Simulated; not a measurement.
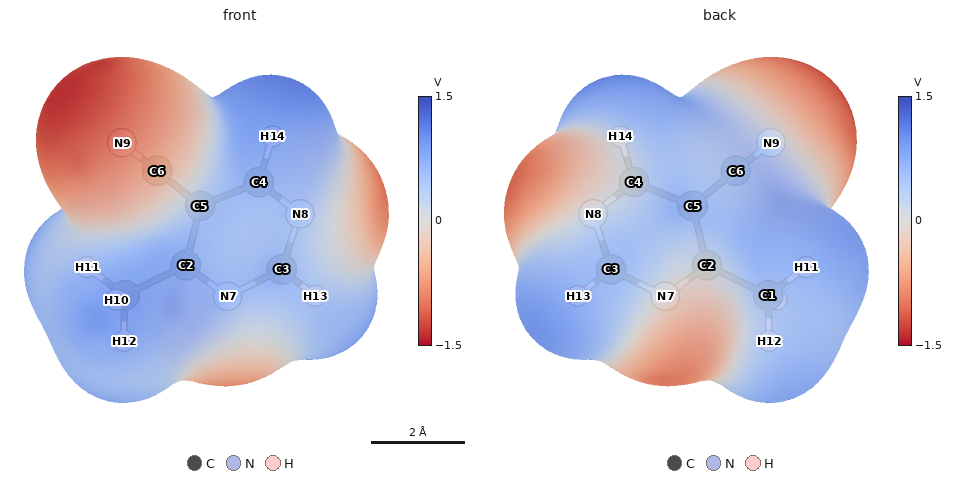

Figure 1: C$_{6}$H$_{5}$N$_{3}$. The molecular electrostatic potential painted on the density surface at 0.001 e/bohr³, seen from the front and from behind; the colour scale runs from red (negative) to blue (positive).

Geometry: B3LYP/def2-SVP.

Method: isolated molecule in a Gaussian basis; Kohn-Sham density functional theory, functional PBE0.

Input

```
crystal:
  periodic: [false, false, false]
  atoms:
    - {symbol: C, position_ang: [-1.569812, 1.074915, 2.619486]}
    - {symbol: C, position_ang: [-0.553955, 0.041591, 2.229112]}
    - {symbol: C, position_ang: [0.839322, -1.674796, 2.823894]}
    - {symbol: C, position_ang: [0.845779, -1.104488, 0.635925]}
    - {symbol: C, position_ang: [-0.107714, -0.104621, 0.890597]}
    - {symbol: C, position_ang: [-0.605142, 0.729228, -0.161988]}
    - {symbol: "N", position_ang: [-0.062921, -0.758703, 3.178924]}
    - {symbol: N, position_ang: [1.320542, -1.889794, 1.598302]}
    - {symbol: N, position_ang: [-1.012960, 1.407808, -1.011617]}
    - {symbol: H, position_ang: [-1.217468, 2.088101, 2.366640]}
    - {symbol: H, position_ang: [-2.514319, 0.923379, 2.071979]}
    - {symbol: H, position_ang: [-1.759573, 1.012585, 3.697934]}
    - {symbol: H, position_ang: [1.224827, -2.317839, 3.624402]}
    - {symbol: H, position_ang: [1.224334, -1.259427, -0.380722]}
basis:
  gaussian:
    orbitals: def2-SVPD
hamiltonian:
  xc: pbe0
output: {forces: true, orbitals: {seedname: orbitals}}
```

Command:

```sh
dft run input.yaml --threads 2 --pin off --max-ram 5220MiB --events-out events.jsonl --progress --plain --runs-dir runs
```

Question: Describe the electrostatic potential map.

Answer: The most negative region (about −1.4 V) lies over N9, the most positive (about +1.1 V) over H14. N9 is a likely acceptor of a hydrogen bond.

Question: How polar is the molecule by this calculation?

Answer: Its dipole moment is 1.95 D.

Cost: the run behind this (14 atoms in its input) needed 12 s of wall time on 2 threads of Arm Neoverse V2. The host was shared with other jobs. The program was a development build.
